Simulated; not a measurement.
# Ga2Se3 (alpha (ferroelectric) quintuple layer): the gap up the ladder of methods, part 2 of 2

What gap does each level of theory give for Ga2Se3 (alpha (ferroelectric) quintuple layer), and in what time?

Density functionals, hybrids and G0W0, plane waves, PAW. Known limits of the many-body steps: finite bands, screening cutoff and k mesh; no spin-orbit coupling in G0W0; d shells not analysed; screening cutoff under 40 eV in some runs; crude mesh.

So far. Step 5 (PBE0 on the 3×3×1 mesh): Over mesh and listed points the gap is 2.462 eV, from k = (0.150, 0.000, 0.000) to k = Γ. The least direct gap found is 2.720 eV, at k = Γ. On the 3×3×1 mesh alone the same run gives 2.645 eV, so that mesh misses an edge of PBE0: 2.645 − 2.462 = +0.183 eV. PBE0 against HSE06: 2.462 − 1.792 = +0.670 eV, with the same mesh, files and cutoff, and both edges at the same k points. The program's warnings for this run: metallic iterate; xc potential rough in thin density.

In doubt: masses and optical values from hybrid runs of this build are listed as unsure (step 7), which bears on the screening that GW takes from such a start.

### Step 7. G0W0@HSE06, 6×6×1 mesh, 253 empty bands, screening to 39 eV, PAW set soft_1 files

This step: G0W0 on HSE06, plane waves, PAW; PAW set soft_1.

Contents of input.yaml:

```yaml
crystal:
  lattice:
    - [3.8423570834, 0.0, 0.0]
    - [-1.9211785417, 3.3275788446, 0.0]
    - [0.0, 0.0, 35.9]
  atoms:
    - { symbol: Se, position: [0.0, 0.0, 0.5884270315] }
    - { symbol: Ga, position: [0.3333333333, 0.6666666667, 0.556571838] }
    - { symbol: Se, position: [0.3333333333, 0.6666666667, 0.4908311595] }
    - { symbol: Ga, position: [0.6666666667, 0.3333333333, 0.4462090722] }
    - { symbol: Se, position: [0.0, 0.0, 0.4115729685] }
  periodic: [true, true, false]
kpoints:
  mp_grid: { grid: [6, 6, 1] }
hamiltonian:
  xc: hse06
  pseudopotentials: { kind: paw, paw: { folder: soft_1 } }
scf:
  occupations: { method: fixed }
gw:
  n_empty_bands: 253
  ecut_chi: 39.0
  qp_bands: [v2, c2]
  qp_kpoints: band_edges
  screening: { model: contour_deformation }
```

The run is started by

```console
dft run input.yaml --threads 4 --pin off --max-ram 17510MiB --backend cpu --events-out ev --progress --plain --runs-dir out
```

Numbers of over 12 decimals in the logs are rounded to 6 here.

Output:

```text
[...]
Crystal: 5 atoms, lattice volume = 459.008 Å³
Basis set: ecut = 420 eV, 8927 PW (Γ)
Bands: 45, of which v1, the nominal top of the filled ones, is band 37 counted from 1 (36 counted from 0)
Symmetry: 6 space group operations
[...]
k-points: 7 of 36 (time reversal used)
[...]
1    38     -3.3415   -10.5106    -2.8383   -14.2058  0.7928    -2.4707    -2.4847  root
     1    39     -2.5482    -9.7246    -3.0963   -13.6016  0.7884    -1.7541    -1.7676  root
[...]
6    36     -8.1086   -17.0583     2.0520   -15.0333  0.7508    -8.0815    -8.0815  root
     6    37     -6.5546   -17.0485     2.0432   -15.0294  0.7626    -6.5306    -6.5306  root
     6    38     -3.2661    -8.5672    -2.9385   -12.1381  0.7931    -2.6266    -2.6337  root
     6    39     -2.6620    -9.9413    -3.0768   -13.8560  0.7874    -1.8081    -1.8240  root
[key lines of the parts left out:]
Free energy (F): -23981.425625 eV
Fermi energy:    -6.060099 eV
```

It took 12 min on 4 threads of Arm Neoverse V1, shared host; peak memory 7.4 GiB.

This step gave:

- bands summed: 290
- plane waves in the screening matrix: 211
- G0W0 gap over the corrected points: 2.396 eV
- k of the valence top: 0, 0.1667, 0
- k of the conduction bottom: 0, 0, 0
- starting gap on the mesh: 1.714 eV
- Z at the valence top: 0.7762
- Z at the conduction bottom: 0.8034
- least direct G0W0 gap over the corrected points: 2.651 eV

Over 5 of 7 irreducible mesh points the G0W0 gap is 2.396 eV, from k = (0.000, 0.167, 0.000) to k = Γ. The HSE06 gap of this run on the mesh is 1.714 eV. The two states that bound the G0W0 gap lie that far apart at the start, so the correction of the gap is 2.396 − 1.714 = +0.682 eV. G0W0@HSE06 against G0W0@PBE with 290 bands (a further run, in the table below): 2.396 − 1.932 = +0.464 eV, with the same mesh, files and cutoffs, and both edges at the same k points. The program's warnings for this run: metallic iterate.

### Step 8. All levels together

Each gap is the least one over the points named; times are wall times on shared hosts, not benchmarks. A G0W0 time includes the run's own self-consistent start. Runs with listed points see these and the mesh alone, so an edge that moves elsewhere is missed. Rows marked * are further runs, not shown as steps, whose inputs differ from the G0W0 step on the same start in the columns given; solver thresholds can differ too.

| level | mesh | files, cutoff | bands summed, screening | points | gap (eV) | valence top | conduction bottom | least direct gap (eV) | time |
| --- | --- | --- | --- | --- | --- | --- | --- | --- | --- |
| PBE | 6×6×1 | soft_1 PAW, 420 eV | - | mesh and path | 0.928 | (0.150, 0.000, 0.000) | Γ | 1.124 | 11 s |
| PBE+SOC | 9×9×1 | soft_1 PAW, 420 eV | - | mesh and path | 0.925 | (0.150, 0.000, 0.000) | Γ | 0.997 | 2.1 min |
| HSE06 | 3×3×1 | soft_1 PAW, 420 eV | - | mesh and listed points | 1.792 | (0.150, 0.000, 0.000) | Γ | 2.030 | 90 s |
| PBE0 | 3×3×1 | soft_1 PAW, 420 eV | - | mesh and listed points | 2.462 | (0.150, 0.000, 0.000) | Γ | 2.720 | 88 s |
| G0W0@PBE* | 6×6×1 | soft_1 PAW, 420 eV | 126, 19.5 eV | 5 of 7 irreducible mesh points | 1.957 | (0.000, 0.167, 0.000) | Γ | 2.185 | 50 s |
| G0W0@PBE* | 6×6×1 | soft_1 PAW, 420 eV | 290, 39 eV | 5 of 7 irreducible mesh points | 1.932 | (0.000, 0.167, 0.000) | Γ | 2.157 | 2.5 min |
| G0W0@PBE | 6×6×1 | soft_1 PAW, 420 eV | 583, 65 eV | 5 of 7 irreducible mesh points | 1.983 | (0.000, 0.167, 0.000) | Γ | 2.200 | 11 min |
| G0W0@PBE* | 3×3×1 | soft_1 PAW, 420 eV | 290, 39 eV | all 3 irreducible mesh points | 1.693 | (0.000, 0.333, 0.000) | Γ | 1.745 | 39 s |
| G0W0@HSE06 | 6×6×1 | soft_1 PAW, 420 eV | 290, 39 eV | 5 of 7 irreducible mesh points | 2.396 | (0.000, 0.167, 0.000) | Γ | 2.651 | 12 min |

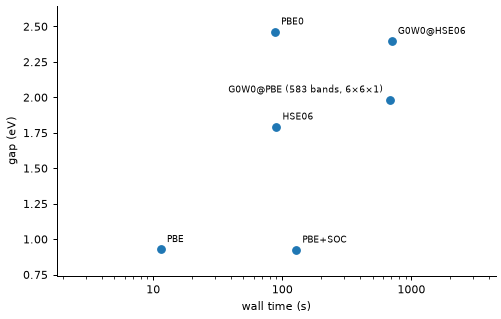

Gap against wall time for the runs shown as steps.

### Step 9. What came out

```yaml
pbe_over_mesh_and_path: 0.928 eV
pbe_soc_over_mesh_and_path: 0.925 eV
hse06_over_mesh_and_listed_points: 1.792 eV
pbe0_over_mesh_and_listed_points: 2.462 eV
g0w0_pbe_583_bands_6x6x1_over_5_of_7_irreducible_mesh_points: 1.983 eV
g0w0_hse06_over_5_of_7_irreducible_mesh_points: 2.396 eV
known_limits: finite bands, screening cutoff and k mesh; no spin-orbit coupling in G0W0; d shells not analysed; screening cutoff under 40 eV in some runs; crude mesh
```

In words: The rows run from 0.925 eV (PBE+SOC) to 2.462 eV (PBE0). They differ in mesh, bands and screening cutoff of G0W0 and the points over which the gap was sought as well as in level, so only pairs that share these are like for like. PBE0 against HSE06: 2.462 − 1.792 = +0.670 eV, with the same mesh, files and cutoff, and both edges at the same k points. G0W0@HSE06 against G0W0@PBE with 290 bands: 2.396 − 1.932 = +0.464 eV, with the same mesh, files and cutoffs, and both edges at the same k points. G0W0@PBE (583 bands, 6×6×1) moves the gap of its own start on the mesh by 1.983 − 0.929 = +1.054 eV, between the same two levels. Over mesh and path, PBE puts the valence top at k = (0.150, 0.000, 0.000), which is no corrected point. The start's gap on the mesh of the G0W0 run, 0.929 eV, is no wider than the 0.928 eV found there, so it is not shown that this mesh misses an edge. Levels at other points were not corrected, so a lower G0W0 gap elsewhere in the zone is not ruled out. G0W0@HSE06 moves the gap of its own start on the mesh by 2.396 − 1.714 = +0.682 eV, between the same two levels. Over mesh and listed points, HSE06 puts the valence top at k = (0.150, 0.000, 0.000), which is no corrected point. The start's gap on the mesh of the G0W0 run, 1.714 eV, is no wider than the 1.792 eV found there (the runs differ in mesh (3×3×1 and 6×6×1)), so it is not shown that this mesh misses an edge. Levels at other points were not corrected, so a lower G0W0 gap elsewhere in the zone is not ruled out. What spin-orbit coupling does to the G0W0 levels was not computed, so no sum with the G0W0 gap is formed. For G0W0@PBE: from 126 bands and 19.5 eV to 583 bands and 65 eV the gap moves by 1.983 − 1.957 = +0.026 eV (rung by rung 1.957, 1.932, 1.983 eV); bands and screening cutoff rise together, so their parts are not told apart. The gap turns back along the series (1.957, 1.932, 1.983 eV), so no line is drawn and the limit is not known. The other G0W0 rows are shown at one basis each (290 bands), so their distance from the limit is not known here. With the 3×3×1 mesh in place of the 6×6×1 mesh and all else as in the G0W0@PBE row with 290 bands, the gap differs by 1.693 − 1.932 = −0.239 eV, and that of the start by 1.076 − 0.929 = +0.147 eV; an edge lies at another k point, so this need not be the shift of one pair of states. For G0W0@HSE06: the program's warnings for this run: metallic iterate. The G0W0 runs are scalar-relativistic. One-shot GW is known to converge slowly in bands for compounds with shallow d shells. The cell holds Ga; the filling of the d shell and its place against the gap were not analysed here. G0W0 is shown with one set of atomic data (soft_1 PAW), so the error from the files is not known here. A screening cutoff under 40 eV is crude: G0W0@HSE06 with 290 bands at 39 eV, G0W0@PBE with 126 bands at 19.5 eV and G0W0@PBE with 290 bands at 39 eV. The 3×3×1 mesh is crude for this cell: the images of its supercell lie only 12 Å apart. Failed or unusable runs of this series, left out of the table: G0W0@PBE (6×6×1 mesh, soft_1 PAW files, 420 eV, 1003 empty bands) reached its time limit after 25 min.

[Paths, hosts, dates, memory and timing lines, banners, echoed tables and standing remarks are left out of the program output.]

[Logs are printed without paths, hosts, clocks, repeated set-up lines and the standing remarks that a program may print on its own settings, such as how far it seeks lower states.]

[Runs of the session that timed out or met a known fault of the program may be left out.]

[Cells called generated may have been cut or substituted from an entry of the Crystallography Open Database or the Materials Project.]

[Hosts, paths, dates, database ids (printed as entryN), source tags and the programs' standing remarks are cut or masked in the printed files.]
